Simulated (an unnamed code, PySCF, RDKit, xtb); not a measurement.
# Solving AlSiH2BrOF+, step by step, part 2 of 3

Given the formula AlSiH2BrOF+ (charge +1) and nothing else, which arrangement of the atoms is the most stable in the gas at 1000 K, and what are its properties?

xtb, the unnamed code and PySCF; isolated molecules. The steps go on from the part before.

**6. Refinement at B3LYP-D3(BJ)/def2-SVP**

5 candidates are relaxed at B3LYP-D3(BJ)/def2-SVP (chosen among the lowest in one piece). The first, c965b:

File input.yaml:

```yaml
crystal:
  periodic: [false, false, false]
  atoms:
    - symbol: Al
      position_ang: [-2.920971, -2.891874, -0.900333]
    - symbol: Br
      position_ang: [-3.302552, -4.804630, 0.134169]
    - symbol: F
      position_ang: [-3.313567, -2.108597, -2.269254]
    - symbol: O
      position_ang: [-1.847193, -1.800965, -0.005114]
    - symbol: Si
      position_ang: [-0.918265, -0.764828, 0.707643]
    - symbol: H
      position_ang: [-1.591996, 0.418863, 1.214746]
    - symbol: H
      position_ang: [0.484610, -1.138278, 0.762899]
basis:
  gaussian: {orbitals: def2-SVP}
total_charge: 1
hamiltonian: {xc: {name: B3LYP}, dispersion: d3bj}
scf: {lower_state_search: "off"}
relax: {f_tol: 0.003}
```

On the command line:

```bash
$ dft run input.yaml --threads 2 --pin off --max-ram 4350MiB --events-out events.jsonl --progress --plain --runs-dir runs
```

The program printed:

```text
Warning: RAYON_NUM_THREADS=2 ignored (pool sized by the plan → 2); use --threads N
The last accepted step is kept in runs//last_step.txt (removed where the run ends without a failure and the disk answers)
Functional definition: B3LYP
  name "B3LYP"
  parameter a0 = 0.2
  parameter ax = 0.72
  parameter ac = 0.81
  exchange = (1 - a0 - ax)*slater_x + ax*b88_x + a0*exact_x
  correlation = (1 - ac)*vwn_rpa_c + ac*lyp_c
these checks for a lower state are left out or cut short: stability, starts, cluster_reference, orbital_swaps, neighbouring_geometries, increment
1049 factors; integrals over basis functions are off by at most 2.9e-4 eV
mean field evaluation 1: about -89284.4865 eV, gradient 9.5e1 eV
mean field evaluation 2: about -89207.8095 eV, gradient 2.0e2 eV
mean field evaluation 4: about -89299.5399 eV, gradient 1.5e1 eV
mean field evaluation 8: about -89300.0117 eV, gradient 1.7e-1 eV
mean field evaluation 16: about -89300.0180 eV, gradient 1.1e-5 eV
mean field -89300.01801280 eV, -3281.7151322443 hartree, gradient 1.8e-6 eV, S^2 0.000000; 0 other end points of the search recorded, 0 dependent functions left out
the calculation of the forces begins
reference -89300.01828164 eV, -3281.7151421238 hartree; 40, 40 occupied and 66, 66 virtual orbitals, 1049 factors
relax step   1: F+E_penalty+E_count = -89300.32293684 eV  Δ(F+E_penalty+E_count) = +0.000e0 eV  max|allowed force component| = 6.997e-1 eV/Å  Δτ_max = 0.0000 Å  (16 SCF iters, accepted)
these checks for a lower state are left out or cut short: stability, starts, cluster_reference, orbital_swaps, neighbouring_geometries, increment
1049 factors; integrals over basis functions are off by at most 3.4e-4 eV
mean field -89300.08355351 eV, -3281.7175408208 hartree, gradient 2.5e-6 eV, S^2 0.000000; 0 other end points of the search recorded, 0 dependent functions left out
the calculation of the forces begins
reference -89300.08382220 eV, -3281.7175506949 hartree; 40, 40 occupied and 66, 66 virtual orbitals, 1049 factors
relax step   2: F+E_penalty+E_count = -89300.38600585 eV  Δ(F+E_penalty+E_count) = -6.307e-2 eV  max|allowed force component| = 2.003e-1 eV/Å  Δτ_max = 0.0863 Å  (20 SCF iters, accepted)
these checks for a lower state are left out or cut short: stability, starts, cluster_reference, orbital_swaps, neighbouring_geometries, increment
1049 factors; integrals over basis functions are off by at most 3.8e-4 eV
mean field evaluation 32: about -89300.0941 eV, gradient 2.1e-6 eV
mean field -89300.09408393 eV, -3281.7179278068 hartree, gradient 2.1e-6 eV, S^2 0.000000; 0 other end points of the search recorded, 0 dependent functions left out
the calculation of the forces begins
reference -89300.09435244 eV, -3281.7179376744 hartree; 40, 40 occupied and 66, 66 virtual orbitals, 1049 factors
relax step   3: F+E_penalty+E_count = -89300.39504352 eV  Δ(F+E_penalty+E_count) = -9.038e-3 eV  max|allowed force component| = 1.547e-1 eV/Å  Δτ_max = 0.0578 Å  (20 SCF iters, accepted)
[... from here on, the SCF cycles and remarks between the steps are left out ...]
relax step   4: F+E_penalty+E_count = -89300.39704164 eV  Δ(F+E_penalty+E_count) = -1.998e-3 eV  max|allowed force component| = 1.763e-1 eV/Å  Δτ_max = 0.0696 Å  (19 SCF iters, accepted)
relax step   5: F+E_penalty+E_count = -89300.39881322 eV  Δ(F+E_penalty+E_count) = -1.772e-3 eV  max|allowed force component| = 1.349e-1 eV/Å  Δτ_max = 0.0623 Å  (20 SCF iters, accepted)
relax step   6: F+E_penalty+E_count = -89300.40170302 eV  Δ(F+E_penalty+E_count) = -2.890e-3 eV  max|allowed force component| = 4.082e-2 eV/Å  Δτ_max = 0.0424 Å  (20 SCF iters, accepted)
relax step   7: F+E_penalty+E_count = -89300.40213501 eV  Δ(F+E_penalty+E_count) = -4.320e-4 eV  max|allowed force component| = 1.266e-2 eV/Å  Δτ_max = 0.0331 Å  (20 SCF iters, accepted)
relax step   8: F+E_penalty+E_count = -89300.40236074 eV  Δ(F+E_penalty+E_count) = -2.257e-4 eV  max|allowed force component| = 3.022e-2 eV/Å  Δτ_max = 0.0496 Å  (19 SCF iters, accepted)
relax step   9: F+E_penalty+E_count = -89300.40232221 eV  Δ(F+E_penalty+E_count) = +3.854e-5 eV  max|allowed force component| = 3.896e-2 eV/Å  Δτ_max = 0.0128 Å  (21 SCF iters, rejected (line search))
relax step  10: F+E_penalty+E_count = -89300.40244183 eV  Δ(F+E_penalty+E_count) = -8.109e-5 eV  max|allowed force component| = 1.682e-2 eV/Å  Δτ_max = 0.0061 Å  (15 SCF iters, accepted)
relax step  11: F+E_penalty+E_count = -89300.40248322 eV  Δ(F+E_penalty+E_count) = -4.139e-5 eV  max|allowed force component| = 3.351e-3 eV/Å  Δτ_max = 0.0104 Å  (15 SCF iters, accepted)
relax step  12: F+E_penalty+E_count = -89300.40247589 eV  Δ(F+E_penalty+E_count) = +7.323e-6 eV  max|allowed force component| = 1.609e-2 eV/Å  Δτ_max = 0.0221 Å  (20 SCF iters, rejected (line search))
relax step  13: F+E_penalty+E_count = -89300.40249958 eV  Δ(F+E_penalty+E_count) = -1.636e-5 eV  max|allowed force component| = 5.215e-3 eV/Å  Δτ_max = 0.0108 Å  (15 SCF iters, accepted)
these checks for a lower state are left out or cut short: stability, starts, cluster_reference, orbital_swaps, neighbouring_geometries, increment
1049 factors; integrals over basis functions are off by at most 3.9e-4 eV
mean field -89300.10125443 eV, -3281.7181913175 hartree, gradient 2.3e-6 eV, S^2 0.000000; 0 other end points of the search recorded, 0 dependent functions left out
the calculation of the forces begins
reference -89300.10152312 eV, -3281.7182011917 hartree; 40, 40 occupied and 66, 66 virtual orbitals, 1049 factors
relax step  14: F+E_penalty+E_count = -89300.40250626 eV  Δ(F+E_penalty+E_count) = -6.680e-6 eV  max|allowed force component| = 2.828e-3 eV/Å  Δτ_max = 0.0081 Å  (14 SCF iters, accepted)
Total energy: -89300.40277495 eV, -3281.7292719922 hartree
Atom 0 at    -2.901506    -2.907959    -0.896964 Å, force     0.001503     0.001608     0.001834 eV/Å
Atom 1 at    -3.522639    -4.735821     0.137398 Å, force     0.000233     0.001112    -0.000809 eV/Å
Atom 2 at    -3.215370    -2.319533    -2.395121 Å, force     0.000634    -0.000436     0.001985 eV/Å
Atom 3 at    -1.851217    -1.791511    -0.007538 Å, force    -0.001649    -0.001606    -0.002828 eV/Å
Atom 4 at    -0.919124    -0.753594     0.715423 Å, force     0.001068     0.000448     0.000340 eV/Å
Atom 5 at    -1.540593     0.324154     1.504289 Å, force     0.000669    -0.001383    -0.000828 eV/Å
Atom 6 at     0.540513    -0.906045     0.587268 Å, force    -0.002458     0.000257     0.000305 eV/Å
Dipole moment:     1.378443     1.715488     0.830642 e Å
Checks for a lower state left out: stability, starts, cluster_reference, orbital_swaps, neighbouring_geometries, increment
```

Wall time 30 s (2 threads of Intel Xeon Platinum 8375C at 2.90GHz (Ice Lake), shared host).

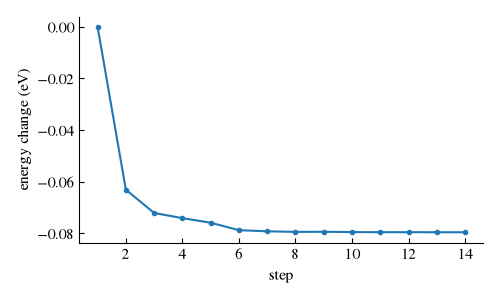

Energy along the run, all evaluated steps.

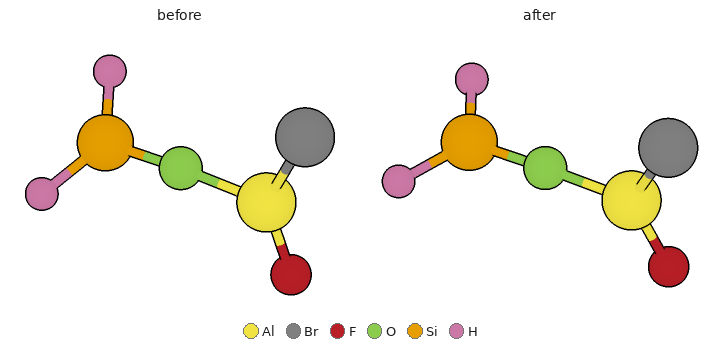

Before and after, at one scale.

After the run. Bond lengths: Al1–Br2 2.190 Å, Al1–F3 1.640 Å, Al1–O4 1.772 Å, O4–Si5 1.571 Å, Si5–H6 1.473 Å, Si5–H7 1.473 Å. Angles: Br2–Al1–F3 132.6°, Br2–Al1–O4 117.2°, F3–Al1–O4 110.2°, Al1–O4–Si5 177.0°, O4–Si5–H6 118.6°, O4–Si5–H7 118.6°, H6–Si5–H7 122.7°.

**7. Ranking at B3LYP-D3(BJ)/def2-SVP**

```tsv
label	spin	r2SCAN-D4/def2-SVP (kcal/mol)	B3LYP-D3(BJ)/def2-SVP, relaxed (kcal/mol)	time	note
c965b	singlet	0.0	0.0	30 s	
c460a	singlet	9.9	8.3	72 s	same minimum as c731b
c731b	singlet	9.2	8.3	29 s	
c754b	singlet	10.6	10.2	31 s	
c704	singlet	11.2	10.2	45 s	same minimum as c754b
```

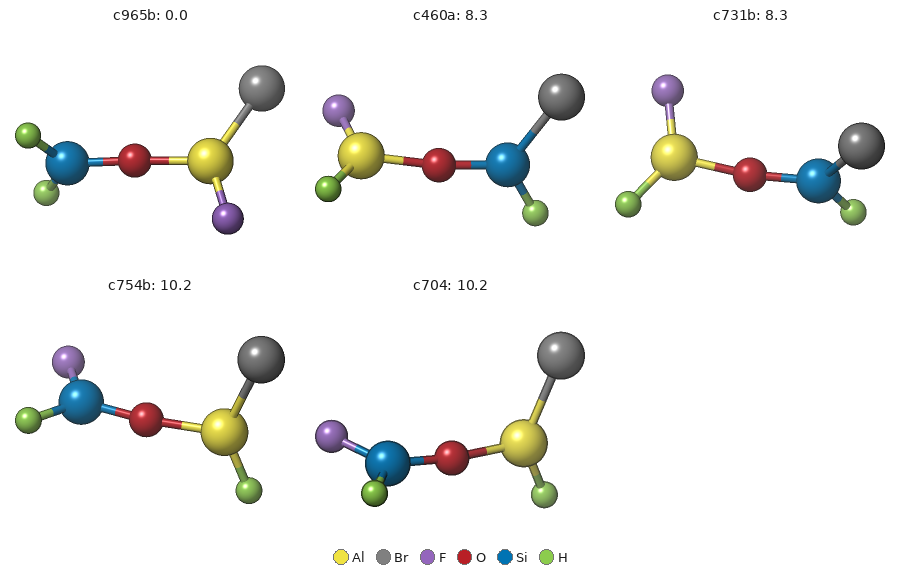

The relaxed structures, with energies at B3LYP-D3(BJ)/def2-SVP in kcal/mol.

**8. Harmonic analysis of the finalists**

The lowest few in one piece go on as finalists. Harmonic vibrations at B3LYP-D3(BJ)/def2-SVP test each finalist and give the zero-point energy and the thermal terms. The first, c965b:

File input.yaml:

```yaml
crystal:
  periodic: [false, false, false]
  atoms:
    - {symbol: Al, position_ang: [-2.901506, -2.907959, -0.896964]}
    - {symbol: Br, position_ang: [-3.522639, -4.735821, 0.137398]}
    - {symbol: F, position_ang: [-3.215370, -2.319533, -2.395121]}
    - {symbol: O, position_ang: [-1.851217, -1.791511, -0.007538]}
    - {symbol: Si, position_ang: [-0.919124, -0.753594, 0.715423]}
    - {symbol: H, position_ang: [-1.540593, 0.324154, 1.504289]}
    - {symbol: H, position_ang: [0.540513, -0.906045, 0.587268]}
basis:
  gaussian:
    orbitals: def2-SVP
total_charge: 1
hamiltonian:
  xc: {name: B3LYP}
  dispersion: d3bj
scf:
  lower_state_search: "off"
phonons: {}
```

On the command line:

```bash
$ dft run input.yaml --threads 2 --pin off --max-ram 4350MiB --events-out events.jsonl --progress --plain --runs-dir runs
```

The program printed, cut to the lines that bear on the results:

```text
Warning: RAYON_NUM_THREADS=2 ignored (pool sized by the plan → 2); use --threads N
[... 2 set-up lines as earlier in the session ...]
[...]
1048 factors; integrals over basis functions are off by at most 3.3e-4 eV
[...]
mean field -89300.10125815 eV, -3281.7181914542 hartree, gradient 1.6e-6 eV, S^2 0.000000; 0 other end points of the search recorded, 0 dependent functions left out
[...]
Atom 5 at    -1.540593     0.324154     1.504289 Å, force     0.000663    -0.001377    -0.000820 eV/Å
Atom 6 at     0.540513    -0.906045     0.587268 Å, force    -0.002463     0.000279     0.000315 eV/Å
Dipole moment:     1.378444     1.715489     0.830644 e Å
Vibrations: 56.85 87.65 90.74 155.60 243.90 250.02 374.62 574.40 698.46 729.05 938.45 967.88 1206.07 2301.24 2366.11 cm⁻¹, zero-point energy 0.684456 eV
Checks for a lower state left out: stability, starts, cluster_reference, orbital_swaps, neighbouring_geometries, increment
```

Wall time 63 s (2 threads of Intel Xeon Platinum 8375C at 2.90GHz (Ice Lake), shared host).

**9. Zero-point energy and free-energy terms**

At 1000 K and 1 atm, ideal gas, rigid rotor and harmonic oscillator:

```tsv
label	SMILES	spin	point group	lowest mode (cm⁻¹)	zero-point (kcal/mol)	G − E (kcal/mol)
c965b	[F][Al]([Br])[O][SiH2+]	singlet	Cs	57	15.8	-84.5
c731b	[F][AlH][O][SiH+]Br	singlet	C1	21	15.3	-87.2
c754b	[F][SiH][O][AlH][Br] ‡	singlet	C1	26	15.5	-86.7
```

Chiral structures get −RT ln 2 for their mirror image.

‡ marks the bonded skeleton alone, with all bonds drawn single: no Lewis structure was assigned that passes a check against the bond lengths.

**10. Last filter: a higher level**

Each finalist gets a single point at CCSD(T)/def2-SVP + MP2/def2-TZVPP - MP2/def2-SVP.

c965b, CCSD(T)/def2-SVP:

Changes to input.yaml since step 8:

```diff
@@ -14,7 +14,4 @@
 total_charge: 1
-hamiltonian:
-  xc: {name: B3LYP}
-  dispersion: d3bj
-scf:
-  lower_state_search: "off"
-phonons: {}
+correlation:
+  method: ccsd_t
+  frozen_orbitals: {Br: 9, F: 1, H: 0, Si: 5, Al: 5, O: 1}
```

On the command line:

```bash
$ dft run input.yaml --threads 2 --pin off --max-ram 4350MiB --events-out events.jsonl --progress --plain --runs-dir runs
```

The program printed, cut to the lines that bear on the results:

```text
Warning: RAYON_NUM_THREADS=2 ignored (pool sized by the plan → 2); use --threads N
Functional definition: HF
  name "HF"
[...]
985 factors; integrals over basis functions are off by at most 9.8e-4 eV
[...]
mean field -89200.96145902 eV, -3278.0748710357 hartree, gradient 1.0e-6 eV, S^2 0.000000; 0 other end points of the search recorded, 0 dependent functions left out
21 core orbitals not correlated: weight in the atoms' cores, before any rotation towards them, 1.000 or more for the frozen orbitals, at most 0.000 for the correlated occupied ones
reference -89200.96145902 eV, -3278.0748710357 hartree; 19, 19 occupied and 66, 66 virtual orbitals, 985 factors
second order -19.79496121 eV of doubles, -0.00000000 eV of singles
cycle   1  -19.79300636 eV  change    2.0e-3 eV  update   1.1e-1
[...]
cycle  11  -20.37958939 eV  change    2.3e-5 eV  update   7.3e-6
perturbative correction -0.42288287 eV, -0.0155406588 hartree
Total energy: -89221.76393128 eV, -3278.8393477907 hartree
```

Wall time 7.2 s (2 threads of Intel Xeon Platinum 8375C at 2.90GHz (Ice Lake), shared host).

**11. c965b at MP2/def2-TZVPP**

Changes to input.yaml since step 10:

```diff
@@ -12,6 +12,6 @@
   gaussian:
-    orbitals: def2-SVP
+    orbitals: def2-TZVPP
 total_charge: 1
 correlation:
-  method: ccsd_t
+  method: mp2
   frozen_orbitals: {Br: 9, F: 1, H: 0, Si: 5, Al: 5, O: 1}
```

On the command line:

```bash
$ dft run input.yaml --threads 2 --pin off --max-ram 4350MiB --events-out events.jsonl --progress --plain --runs-dir runs
```

The program printed, cut to the lines that bear on the results:

```text
Warning: RAYON_NUM_THREADS=2 ignored (pool sized by the plan → 2); use --threads N
[... 2 set-up lines as earlier in the session ...]
[...]
1386 factors; integrals over basis functions are off by at most 1.2e-3 eV
[...]
mean field -89220.97667523 eV, -3278.8104166645 hartree, gradient 1.9e-6 eV, S^2 0.000000; 0 other end points of the search recorded, 0 dependent functions left out
21 core orbitals not correlated: weight in the atoms' cores, before any rotation towards them, 1.000 or more for the frozen orbitals, at most 0.000 for the correlated occupied ones
reference -89220.97667523 eV, -3278.8104166645 hartree; 19, 19 occupied and 182, 182 virtual orbitals, 1386 factors
second order -24.93154821 eV of doubles, -0.00000000 eV of singles
Total energy: -89245.90822344 eV, -3279.7266341622 hartree
```

It took 4.5 s on 2 threads of Intel Xeon Platinum 8375C at 2.90GHz (Ice Lake), shared host.

**12. c731b at CCSD(T)/def2-SVP**

File input.yaml:

```yaml
crystal:
  periodic: [false, false, false]
  atoms:
    - {symbol: Al, position_ang: [-0.946020, 0.337060, -1.071127]}
    - {symbol: Br, position_ang: [2.898573, 1.377607, 1.548332]}
    - {symbol: F, position_ang: [-1.692870, 1.798861, -1.164317]}
    - {symbol: O, position_ang: [0.794928, 0.566571, -0.785091]}
    - {symbol: Si, position_ang: [2.278931, 0.956369, -0.445100]}
    - {symbol: H, position_ang: [3.268017, 1.011793, -1.530052]}
    - {symbol: H, position_ang: [-1.474441, -1.111367, -1.182369]}
basis:
  gaussian:
    orbitals: def2-SVP
total_charge: 1
correlation:
  method: ccsd_t
  frozen_orbitals: {Br: 9, F: 1, H: 0, Si: 5, Al: 5, O: 1}
```

On the command line:

```bash
$ dft run input.yaml --threads 2 --pin off --max-ram 4350MiB --events-out events.jsonl --progress --plain --runs-dir runs
```

The program printed, cut to the lines that bear on the results:

```text
Warning: RAYON_NUM_THREADS=2 ignored (pool sized by the plan → 2); use --threads N
[... 2 set-up lines as earlier in the session ...]
[...]
986 factors; integrals over basis functions are off by at most 1.1e-3 eV
[...]
mean field -89200.36230301 eV, -3278.0528524584 hartree, gradient 1.2e-6 eV, S^2 0.000000; 0 other end points of the search recorded, 0 dependent functions left out
21 core orbitals not correlated, not the lowest: weight in the atoms' cores, before any rotation towards them, 1.000 or more for the frozen orbitals, at most 0.000 for the correlated occupied ones
reference -89200.36230301 eV, -3278.0528524584 hartree; 19, 19 occupied and 66, 66 virtual orbitals, 986 factors
second order -19.92298033 eV of doubles, -0.00000000 eV of singles
cycle   1  -19.88940370 eV  change    3.4e-2 eV  update   1.1e-1
[...]
cycle   9  -20.49213102 eV  change    2.7e-6 eV  update   4.2e-5
perturbative correction -0.45204883 eV, -0.0166124879 hartree
Total energy: -89221.30648285 eV, -3278.8225368711 hartree
```

Wall time 6.6 s (2 threads of Intel Xeon Platinum 8375C at 2.90GHz (Ice Lake), shared host).

(Part 2 of 3 ends here.)
